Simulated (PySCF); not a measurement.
**C7H6N (SMILES [H]/[C]=C1/C=CC(/C=N\[H])=C1) (doublet): density, localisation and related maps**

| atom | x (Å) | y (Å) | z (Å) |
| --- | --- | --- | --- |
| C | 2.8909 | -0.5548 | -0.1803 |
| C | 1.6511 | -0.1480 | -0.0960 |
| C | 1.1594 | 1.2292 | -0.0046 |
| C | -0.1803 | 1.2079 | 0.0649 |
| C | -0.6402 | -0.1777 | 0.0231 |
| C | -2.0232 | -0.6236 | 0.0756 |
| N | -3.0666 | 0.0774 | 0.1651 |
| C | 0.4385 | -0.9916 | -0.0717 |
| H | 3.4097 | -1.4837 | -0.2510 |
| H | 1.8099 | 2.0828 | 0.0010 |
| H | -0.8299 | 2.0617 | 0.1389 |
| H | -2.1684 | -1.7003 | 0.0309 |
| H | -2.9127 | 1.0837 | 0.2055 |
| H | 0.4612 | -2.0634 | -0.1234 |

Geometry: GFN2-xTB.

The calculation used UKS B3LYP, pcH-1 on C H N, non-relativistic, mean-field spin-orbit, GIAO (PySCF).

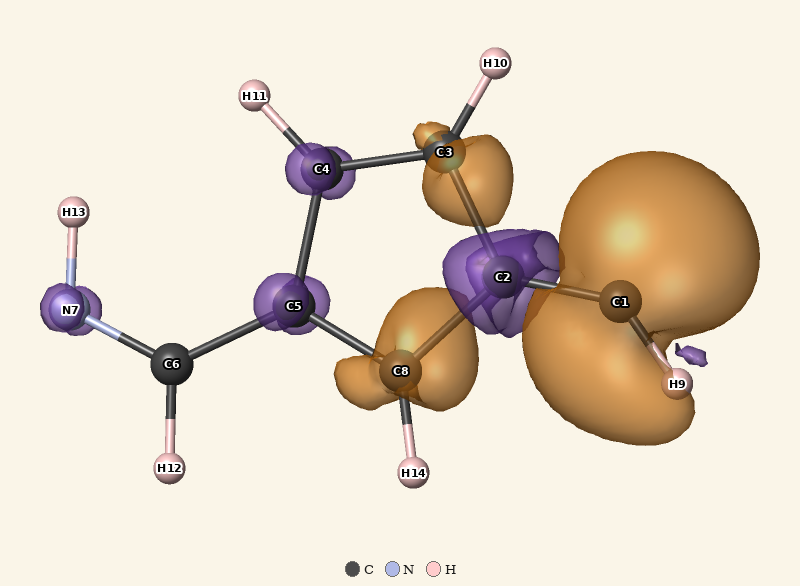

Figure 1. Isosurfaces of the spin density at +0.02 (orange) and −0.02 e/Å³ (purple), seen at a tilt.

Which atoms carry the spin?

Answer. The unpaired spin (1 electron) lies mostly on C1 (about 0.8), in electrons by Hirshfeld's partition.

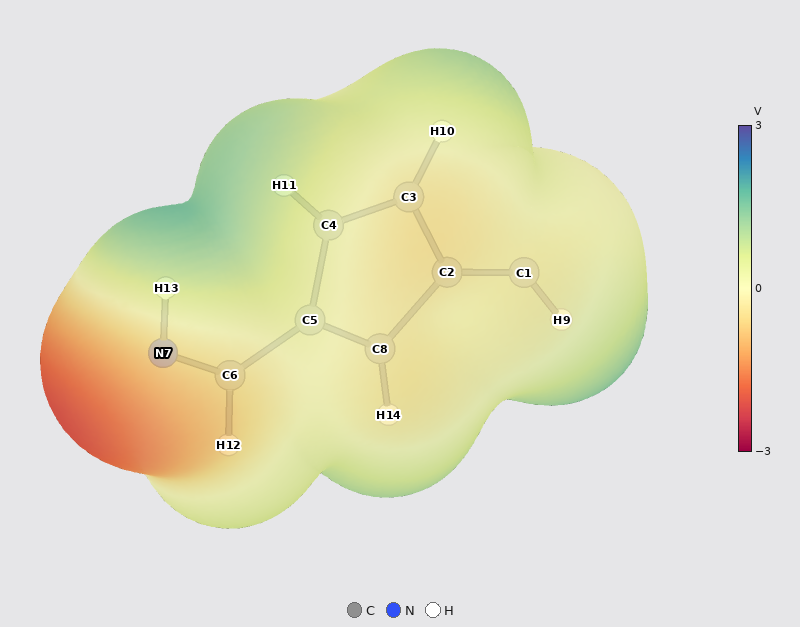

Figure 2. The molecular electrostatic potential painted on the density surface at 0.002 e/bohr³, seen at a tilt; red is negative and blue positive.

Describe the electrostatic potential map.

Answer. The most negative region (about −2.1 V) lies over N7, the most positive (about +1.7 V) over H9. N7 is a likely acceptor of a hydrogen bond.

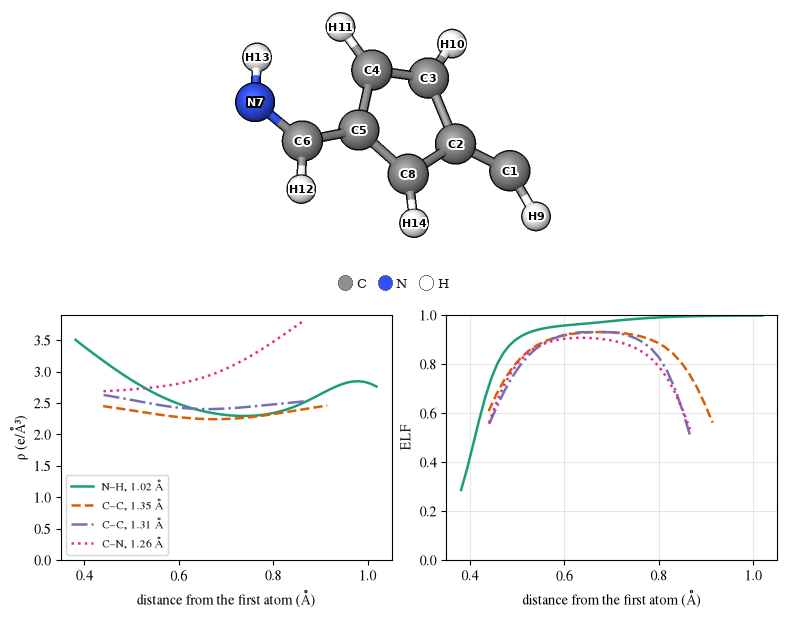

Figure 3. Electron density and electron localisation function along straight lines between neighbouring atoms. The curves leave out the atomic cores. The structure is drawn too.

Compare the contacts.

Answer. N–H (1.02 Å): the density is about 2.8 e/Å³ at the midpoint; the ELF climbs to about 1 towards the hydrogen, as it does in any bond to H; an ordinary covalent bond to hydrogen.
C–C (1.35 Å): the density is about 2.2 e/Å³ at the midpoint; the ELF peaks at about 0.95 between the atoms: localised, covalent bonding.
C–C (1.31 Å): the density is about 2.4 e/Å³ at the midpoint; the ELF peaks at about 0.95 between the atoms; a multiple bond.
C–N (1.26 Å): ρ is about 2.9 e/Å³ halfway; the ELF peaks at about 0.90 between the atoms: a multiple bond.

Timing: the PySCF run behind this (14 atoms in its input) took 60 s (wall time) on one thread of Arm Neoverse V2, with a peak memory of 0.95 GiB. The host was shared with other jobs, which can slow a run.
